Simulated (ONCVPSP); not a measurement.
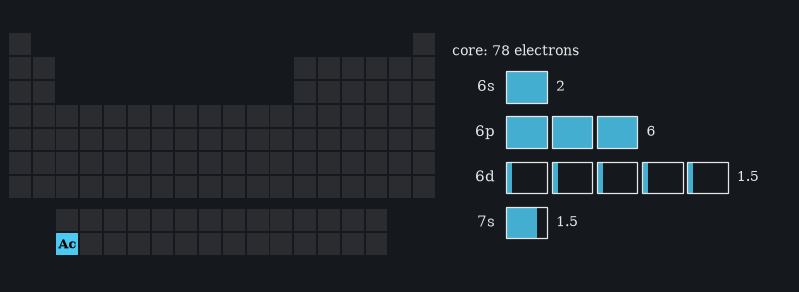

**Figure 1.** Left, the place of actinium in the periodic table; right, the valence shells of the reference configuration: a box for each of the 2l + 1 orbitals, shaded by the share of the shell that is filled, with the electron count at the right. The shells are those of the unaltered input.

## Ac: pseudopotential generation (part 1 of 2)

System: actinium (Ac, Z = 89), core [Xe] 4f14 5d10, reference valence 6s2 6p6 6d1.5 7s1.5, valence charge 11. (This line and the method describe the unaltered input from which the odd one was made.)
Method: ONCV potential, BLYP, fully relativistic, made with ONCVPSP 4.0.1.

**What the run reported**

- outcome: generated
- ghost flags of the generator: 0 GHOST(-), 0 GHOST(+)
- largest excitation error printed: 4.8 meV
- hardware: 1 CPU thread, shared host
- wall time: 12 s

**What is odd here**

The input is odd on purpose: qcut of l = 1 set to 0.30. The program ran to the end. The all-electron atom is untouched: its total energy equals that from the unaltered input (−25787.2920 Ha). The pseudo-atom's total energy moves by +0.29 Ha, so the potential, or the configuration in which it is tested, is another one.

**Input file**
```
# ATOM AND REFERENCE CONFIGURATION
# atsym  z   nc   nv     iexc    psfile
  Ac 89.00   13    4  -106131      upf
#
#   n    l    f
    1    0    2.00
    2    0    2.00
    2    1    6.00
    3    0    2.00
    3    1    6.00
    3    2   10.00
    4    0    2.00
    4    1    6.00
    4    2   10.00
    4    3   14.00
    5    0    2.00
    5    1    6.00
    5    2   10.00
    6    0    2.00
    6    1    6.00
    6    2    1.50
    7    0    1.50
#
# PSEUDOPOTENTIAL AND OPTIMIZATION
# lmax
    3
#
#   l,   rc,      ep,       ncon, nbas, qcut
    0    2.90    0.00    3    7    5.30
    1    2.85    0.00    3    7    0.30
    2    4.00    0.00    3    8    3.70
    3    3.30    0.02    4    9    3.70
#
# LOCAL POTENTIAL
# lloc, lpopt,  rc(5),   dvloc0
    4    5    2.15    4.00
#
# VANDERBILT-KLEINMAN-BYLANDER PROJECTORs
# l, nproj, debl
    0    2    1.80
    1    3    2.90
    2    2    1.50
    3    2    1.10
#
# MODEL CORE CHARGE
# icmod, fcfact, rcfact
    3    1.75    1.35
#
# LOG DERIVATIVE ANALYSIS
# epsh1, epsh2, depsh
   -3.00    5.00    0.02
#
# OUTPUT GRID
# rlmax, drl
    6.00    0.01
#
# TEST CONFIGURATIONS
# ncnf
    4
# nvcnf
#   n    l    f
    4
    6    0    2.00
    6    1    6.00
    6    2    1.00
    7    0    2.00
#
    4
    6    0    2.00
    6    1    6.00
    6    2    1.00
    7    0    1.00
#
    4
    6    0    2.00
    6    1    6.00
    6    2    1.00
    7    0    0.00
#
    4
    6    0    2.00
    6    1    6.00
    6    2    2.00
    7    0    0.00
#
```

Run as:
```bash
oncvpspr.x < Ac.dat > Ac.out
```

**Output (extracts)**
```
ONCVPSP  (Optimized Norm-Conservinng Vanderbilt PSeudopotential)
relativistic version 4.0.1

#   n    l    f        energy (Ha)
    1    0    2.00    -3.9284852D+03
    2    0    2.00    -7.2440892D+02
    2    1    6.00    -5.7811011D+02    -6.9762866D+02
    3    0    2.00    -1.8056799D+02
    3    1    6.00    -1.4115069D+02    -1.6844218D+02
    3    2   10.00    -1.1614499D+02    -1.2177223D+02
    4    0    2.00    -4.4823691D+01
    4    1    6.00    -3.2433587D+01    -3.9425493D+01
    4    2   10.00    -2.2488795D+01    -2.3784022D+01
    4    3   14.00    -1.0827013D+01    -1.1153187D+01
    5    0    2.00    -9.5865647D+00
    5    1    6.00    -5.9864635D+00    -7.5567478D+00
    5    2   10.00    -2.8093739D+00    -3.0362983D+00
    6    0    2.00    -1.4606097D+00
    6    1    6.00    -6.5359478D-01    -8.9956937D-01
    6    2    1.50    -6.3620413D-02    -7.6723742D-02
    7    0    1.50    -1.3416313D-01

Reference configufation results
  iterations    25
  all-electron total energy (Ha)   -2.57872920D+04

Begin loop to  construct optimized pseudo wave functions
and semi-local pseudopoentials for all angular momenta

Calculating optimized projector #   1

 for l=   0

    Fraction of norm inside rc  0.982525
    Optimizing pswf for qcut=   5.30 a_B^-1,  ecut=  14.04 Ha
    Residual kinetic energy error=  2.02D-08 Ha

    Energy error per electron        Cutoff
         Ha          eV             Ha
         0.01000     0.27211        5.62
         0.00100     0.02721        8.04
         0.00010     0.00272        9.75
         0.00001     0.00027       11.06

Calculating optimized projector #   2

 for l=   0

    Fraction of norm inside rc  0.131982
    Optimizing pswf for qcut=   5.30 a_B^-1,  ecut=  14.04 Ha
    Residual kinetic energy error=  1.52D-08 Ha

    Energy error per electron        Cutoff
         Ha          eV             Ha
         0.01000     0.27211        3.97
         0.00100     0.02721        7.19
         0.00010     0.00272        9.24
         0.00001     0.00027       10.78

   Wellstate for l =  1  n =  9 kap= -2
     eigenvalue =   2.2464
     asymptotic potential =   2.7464
     half-point radius =  5.1329

   Wellstate for l =  1  n = 11 kap= -2
     eigenvalue =   5.1464
     asymptotic potential =   5.6464
     half-point radius =  5.1555

Calculating optimized projector #   1

 for l=   1

    Fraction of norm inside rc  0.876461
    Optimizing pswf for qcut=   0.31 a_B^-1,  ecut=   0.05 Ha
    Residual kinetic energy error=  6.63D-01 Ha

    Energy error per electron        Cutoff
         Ha          eV             Ha
         0.01000     0.27211        4.72
         0.00100     0.02721       18.07
         0.00010     0.00272       27.89
         0.00001     0.00027       58.40

Calculating optimized projector #   2

 for l=   1

    Fraction of norm inside rc  0.180617
    Optimizing pswf for qcut=   0.31 a_B^-1,  ecut=   0.05 Ha
    Residual kinetic energy error=  1.14D+00 Ha

    Energy error per electron        Cutoff
         Ha          eV             Ha
         0.01000     0.27211        4.40
         0.00100     0.02721       11.33
         0.00010     0.00272       29.96
         0.00001     0.00027       59.32

Calculating optimized projector #   3

 for l=   1

    Fraction of norm inside rc  0.114498
    Optimizing pswf for qcut=   0.31 a_B^-1,  ecut=   0.05 Ha
    Residual kinetic energy error=  1.59D+00 Ha

    Energy error per electron        Cutoff
         Ha          eV             Ha
         0.01000     0.27211        9.22
         0.00100     0.02721       14.70
         0.00010     0.00272       32.70
         0.00001     0.00027       42.26

   Wellstate for l =  1  n =  9 kap=  1
     eigenvalue =   2.0004

   Wellstate for l =  1  n = 11 kap=  1
     eigenvalue =   5.0630

Calculating optimized projector #   1

 for l=   1

    Fraction of norm inside rc  0.942491
    Optimizing pswf for qcut=   0.31 a_B^-1,  ecut=   0.05 Ha
    Residual kinetic energy error=  8.24D-01 Ha

    Energy error per electron        Cutoff
         Ha          eV             Ha
         0.01000     0.27211       10.36
         0.00100     0.02721       20.69
         0.00010     0.00272       40.41
         0.00001     0.00027       89.05

Calculating optimized projector #   2

 for l=   1

    Fraction of norm inside rc  0.189395
    Optimizing pswf for qcut=   0.31 a_B^-1,  ecut=   0.05 Ha
    Residual kinetic energy error=  1.26D+00 Ha

    Energy error per electron        Cutoff
         Ha          eV             Ha
         0.01000     0.27211        4.65
         0.00100     0.02721        6.70
         0.00010     0.00272       25.70
         0.00001     0.00027       48.07

Calculating optimized projector #   3

 for l=   1

    Fraction of norm inside rc  0.132321
    Optimizing pswf for qcut=   0.31 a_B^-1,  ecut=   0.05 Ha
    Residual kinetic energy error=  1.76D+00 Ha

    Energy error per electron        Cutoff
         Ha          eV             Ha
         0.01000     0.27211        8.87
         0.00100     0.02721       14.20
         0.00010     0.00272       33.60
         0.00001     0.00027       48.95

   Wellstate for l =  2  n =  9 kap= -3
     eigenvalue =   1.4364
     asymptotic potential =   1.9364
     half-point radius =  7.2260

Calculating optimized projector #   1

 for l=   2

    Fraction of norm inside rc  0.636633
    Optimizing pswf for qcut=   3.70 a_B^-1,  ecut=   6.85 Ha
    Residual kinetic energy error=  1.84D-08 Ha

    Energy error per electron        Cutoff
         Ha          eV             Ha
         0.01000     0.27211        2.45
         0.00100     0.02721        3.55
         0.00010     0.00272        4.55
         0.00001     0.00027        5.21

Calculating optimized projector #   2

 for l=   2

    Fraction of norm inside rc  0.252133
    Optimizing pswf for qcut=   3.70 a_B^-1,  ecut=   6.85 Ha
    Residual kinetic energy error=  9.09D-07 Ha

    Energy error per electron        Cutoff
         Ha          eV             Ha
         0.01000     0.27211        3.69
         0.00100     0.02721        4.84
         0.00010     0.00272        5.71
         0.00001     0.00027        6.58

   Wellstate for l =  2  n =  9 kap=  2
     eigenvalue =   1.4233

Calculating optimized projector #   1

 for l=   2

    Fraction of norm inside rc  0.690666
    Optimizing pswf for qcut=   3.70 a_B^-1,  ecut=   6.85 Ha
    Residual kinetic energy error=  4.08D-08 Ha

    Energy error per electron        Cutoff
         Ha          eV             Ha
         0.01000     0.27211        2.66
         0.00100     0.02721        3.76
         0.00010     0.00272        4.71
         0.00001     0.00027        5.39

Calculating optimized projector #   2

 for l=   2

    Fraction of norm inside rc  0.253251
    Optimizing pswf for qcut=   3.70 a_B^-1,  ecut=   6.85 Ha
    Residual kinetic energy error=  1.90D-06 Ha

    Energy error per electron        Cutoff
         Ha          eV             Ha
         0.01000     0.27211        3.88
         0.00100     0.02721        4.98
         0.00010     0.00272        5.89
         0.00001     0.00027        6.80

   Wellstate for l =  3  n =  5 kap= -4
     eigenvalue =   0.0200
     asymptotic potential =   0.5200
     half-point radius = 89.3889

   Wellstate for l =  3  n =  7 kap= -4
     eigenvalue =   1.1200
     asymptotic potential =   1.6200
     half-point radius =  5.6778

Calculating optimized projector #   1

 for l=   3

    Fraction of norm inside rc  0.012348
    Optimizing pswf for qcut=   3.70 a_B^-1,  ecut=   6.83 Ha
    Residual kinetic energy error=  5.26D-04 Ha

    Energy error per electron        Cutoff
         Ha          eV             Ha
         0.01000     0.27211        2.96
         0.00100     0.02721        5.70

Calculating optimized projector #   2

 for l=   3

    Fraction of norm inside rc  0.358085
    Optimizing pswf for qcut=   3.70 a_B^-1,  ecut=   6.83 Ha
    Residual kinetic energy error=  9.06D-02 Ha

    Energy error per electron        Cutoff
         Ha          eV             Ha
         0.01000     0.27211       19.09
         0.00100     0.02721       38.11
         0.00010     0.00272       44.83
         0.00001     0.00027       60.69

   Wellstate for l =  3  n =  5 kap=  3
     eigenvalue =   0.0200

   Wellstate for l =  3  n =  7 kap=  3
     eigenvalue =   1.1159

Calculating optimized projector #   1

 for l=   3

    Fraction of norm inside rc  0.745616
    Optimizing pswf for qcut=   3.70 a_B^-1,  ecut=   6.83 Ha
    Residual kinetic energy error=  6.36D-03 Ha

    Energy error per electron        Cutoff
         Ha          eV             Ha
         0.01000     0.27211        6.84
         0.00100     0.02721       23.15
         0.00010     0.00272       33.02
         0.00001     0.00027       49.97

Calculating optimized projector #   2

 for l=   3

    Fraction of norm inside rc  0.361261
    Optimizing pswf for qcut=   3.70 a_B^-1,  ecut=   6.83 Ha
    Residual kinetic energy error=  9.45D-02 Ha

    Energy error per electron        Cutoff
         Ha          eV             Ha
         0.01000     0.27211       19.55
         0.00100     0.02721       38.23
         0.00010     0.00272       44.93
         0.00001     0.00027       61.22

Construct Vanderbilt / Kleinmman-Bylander projectors

B matrix Hermiticity error, ll=  0  kap= -1
   1   2    1.0773D-04

  Orthonormal projector coefficients  2.0221E+00 -1.0433E+00

B matrix Hermiticity error, ll=  1  kap= -2
   1   2    2.2275D-04
   1   3    3.8071D-04
   2   3   -1.7225D-04

  Orthonormal projector coefficients  3.0256E+00  1.0744E+00 -5.4286E-01

B matrix Hermiticity error, ll=  1  kap=  1
   1   2    2.8115D-04
   1   3    4.9002D-04
   2   3   -1.8334D-04

  Orthonormal projector coefficients -1.3158E+00  1.2349E+00 -2.1023E-01

B matrix Hermiticity error, ll=  2  kap= -3
   1   2    4.6899D-05

  Orthonormal projector coefficients  1.8021E+00  2.1536E-01

B matrix Hermiticity error, ll=  2  kap=  2
   1   2    5.1076D-05

  Orthonormal projector coefficients -1.7654E+00  2.6764E-01

B matrix Hermiticity error, ll=  3  kap= -4
   1   2   -1.1090D-05

  Orthonormal projector coefficients -3.4668E+00 -1.5741E+00

B matrix Hermiticity error, ll=  3  kap=  3
   1   2   -9.1364D-05

  Orthonormal projector coefficients -3.5081E+00 -1.6290E+00

 Orthonormal scalar projector coefficients, l =  1
  2.3149E+00  7.5960E-01 -7.3654E-01 -5.9458E-02 -4.6492E-03  5.5306E-04

 Orthonormal spin-orbit projector coefficients, l =  1
  1.7331E+00  4.8052E-01  3.6497E-01 -6.3998E-02  5.2470E-02 -1.5520E-03

 Orthonormal scalar projector coefficients, l =  2
  5.2456E-01  2.2594E-01 -1.4089E-01  1.7913E-03

 Orthonormal spin-orbit projector coefficients, l =  2
  1.3909E+00  3.7660E-02 -3.0744E-02  8.2548E-03

 Orthonormal scalar projector coefficients, l =  3
 -3.4843E+00 -1.5977E+00 -7.4474E-05 -7.9694E-06

 Orthonormal spin-orbit projector coefficients, l =  3
  2.3685E-02  7.3772E-03 -2.8570E-03 -7.3539E-04

Model core correction analysis
  based on d2Exc/dn_idn_j

d2excae - all-electron derivatives

   -1.857059D-02   -1.448473D-02   -3.585492D-03   -1.499064D-03
   -1.448476D-02   -1.481381D-02   -6.553010D-03   -2.783165D-03
   -3.585464D-03   -6.552958D-03   -1.112094D-02   -1.127254D-02
   -1.499027D-03   -2.782964D-03   -1.127162D-02   -1.491617D-02

d2excps - pseudofunction derivatives with no core correction

   -3.900622D-02   -2.225311D-02   -5.458343D-03   -3.654319D-03
   -2.225507D-02   -2.235855D-02   -9.715088D-03   -4.010028D-03
   -5.458322D-03   -9.715192D-03   -1.399657D-02   -1.379002D-02
   -3.655220D-03   -4.009569D-03   -1.378823D-02   -1.816725D-02

rms 2nd derivative error    6.452186E-03

rmatch, rhocmatch    1.4321    2.1466

Teter function model core charge with specified parameters

d2excps - pseudofunction derivatives with core correction

   -2.881869D-02   -1.947599D-02   -5.276822D-03   -2.582076D-03
   -1.947621D-02   -2.097364D-02   -9.465932D-03   -3.782063D-03
   -5.276799D-03   -9.465972D-03   -1.389110D-02   -1.376994D-02
   -2.582098D-03   -3.781606D-03   -1.376814D-02   -1.802758D-02

rms 2nd derivative error    3.950093E-03

Pseudoatom total energy  -29.590668

Diagnostic tests using Vanderbilt-Kleinman-Bylander pseudopotentials
  relativistic with J = L +/- 1/2 projectors

   l  kap   rcore       rmatch      e in        delta e    norm test   slope test

   0  -1   2.9009457   2.9890247  -1.4606097   0.0000001   1.0001365   1.0001268
   0  -1   2.9009457   2.9890247  -0.1341631   0.0000012   1.0000200   1.0000043

   1  -2   2.8664452   2.9534767  -0.6535948  -0.0001004   0.9998899   0.9997640
   1   1   2.8664452   2.9534767  -0.8995694  -0.0001450   0.9999231   0.9998018
   1  -2   2.8664452   2.9534767   2.2464052   0.0001994   1.0002975   1.0002975
   1   1   2.8664452   2.9534767   2.1630223   0.0000721   1.0003860   1.0003860
   1  -2   2.8664452   2.9534767   5.1464052   0.0001643   1.0001681   1.0001681
   1   1   2.8664452   2.9534767   5.0688352   0.0002784   0.9999837   0.9999837

   2  -3   4.0071035   4.1287678  -0.0636204  -0.0000008   1.0000125   1.0000081
   2   2   4.0071035   4.1287678  -0.0767237  -0.0000009   1.0000183   1.0000049
   2  -3   4.0071035   4.1287678   1.4363796   0.0000044   1.0000859   1.0000859
   2   2   4.0071035   4.1287678   1.4227575   0.0000016   1.0000809   1.0000809

   3  -4   3.3089879   3.4094559   0.0200000  -0.0000000   1.0000959   1.0000959
   3   3   3.3089879   3.4094559   0.0158788   0.0000000   1.0001089   1.0001089
   3  -4   3.3089879   3.4094559   1.1200000   0.0000048   1.0000746   1.0000746
   3   3   3.3089879   3.4094559   1.1132003   0.0000048   1.0000758   1.0000758

Diagnostic tests using Vanderbilt-Kleinman-Bylander pseudopotentials
  relativistic with scalar and spin-orbit non-local projectors

   l  kap   rcore       rmatch      e in        delta e    norm test   slope test

   0  -1   2.9009457   2.9890247  -1.4606097   0.0000001   1.0001365   1.0001268
   0  -1   2.9009457   2.9890247  -0.1341631   0.0000012   1.0000200   1.0000043

   1  -2   2.8664452   2.9534767  -0.6535948  -0.0000986   0.9998835   0.9997599
   1   1   2.8664452   2.9534767  -0.8995694  -0.0001553   0.9999519   0.9998222
   1  -2   2.8664452   2.9534767   2.2464052   0.0002091   1.0003029   1.0003029
   1   1   2.8664452   2.9534767   2.1630223   0.0000507   1.0003757   1.0003757
   1  -2   2.8664452   2.9534767   5.1464052   0.0001739   1.0001600   1.0001600
   1   1   2.8664452   2.9534767   5.0688352   0.0002323   1.0000152   1.0000152

   2  -3   4.0071035   4.1287678  -0.0636204  -0.0000008   1.0000125   1.0000081
   2   2   4.0071035   4.1287678  -0.0767237  -0.0000009   1.0000183   1.0000049
   2  -3   4.0071035   4.1287678   1.4363796   0.0000044   1.0000859   1.0000859
   2   2   4.0071035   4.1287678   1.4227575   0.0000016   1.0000809   1.0000809

   3  -4   3.3089879   3.4094559   0.0200000   0.0000022   1.0001016   1.0001016
   3   3   3.3089879   3.4094559   0.0158788   0.0000020   1.0001150   1.0001150
   3  -4   3.3089879   3.4094559   1.1200000   0.0000075   1.0000741   1.0000741
   3   3   3.3089879   3.4094559   1.1132003   0.0000075   1.0000754   1.0000754

Ghost test for J = L + 1/2

 Testing for bound ghosts
   n   l    E NL Schr. Eq   E Basis Diag.   E Cutoff

   1   0       -1.460610       -1.460582     22.77
   2   0       -0.134162       -0.128057     22.77

   2   1       -0.653695       -0.653560     37.09

   3   2       -0.063621       -0.063226     21.46

 Testing for highly-localized positive-energy ghosts
       l    <radius>/rc     E Basis Diag.   E Cutoff

Ghost test for J = L - 1/2

 Testing for bound ghosts
   n   l    E NL Schr. Eq   E Basis Diag.   E Cutoff

   1   0       -1.460610       -1.460582     22.77
   2   0       -0.134162       -0.128057     22.77

   2   1       -0.899714       -0.899456     37.09

   3   2       -0.076725       -0.076488     21.46

 Testing for highly-localized positive-energy ghosts
       l    <radius>/rc     E Basis Diag.   E Cutoff

Test configuration 0

   n   l kap    f        eae           eps        diff
   1   0  -1  2.0000-3928.48518296
   2   0  -1  2.0000 -724.40892288
   2   1  -2  4.0000 -578.11010632
   2   1   1  2.0000 -697.62866120
   3   0  -1  2.0000 -180.56798954
   3   1  -2  4.0000 -141.15069202
   3   1   1  2.0000 -168.44218367
   3   2  -3  6.0000 -116.14499437
   3   2   2  4.0000 -121.77222912
   4   0  -1  2.0000  -44.82369130
   4   1  -2  4.0000  -32.43358699
   4   1   1  2.0000  -39.42549303
   4   2  -3  6.0000  -22.48879466
   4   2   2  4.0000  -23.78402213
   4   3  -4  8.0000  -10.82701324
   4   3   3  6.0000  -11.15318737
   5   0  -1  2.0000   -9.58656469
   5   1  -2  4.0000   -5.98646352
   5   1   1  2.0000   -7.55674775
   5   2  -3  6.0000   -2.80937394
   5   2   2  4.0000   -3.03629827
   6   0  -1  2.0000   -1.46060971   -1.46060958    1.31E-07
   6   1  -2  4.0000   -0.65359478   -0.65369514   -1.00E-04
   6   1   1  2.0000   -0.89956937   -0.89971440   -1.45E-04
   6   2  -3  0.9000   -0.06362041   -0.06362123   -8.21E-07
   6   2   2  0.6000   -0.07672374   -0.07672466   -9.23E-07
   7   0  -1  1.5000   -0.13416313   -0.13416196    1.18E-06
```

(Continued in part 2.)
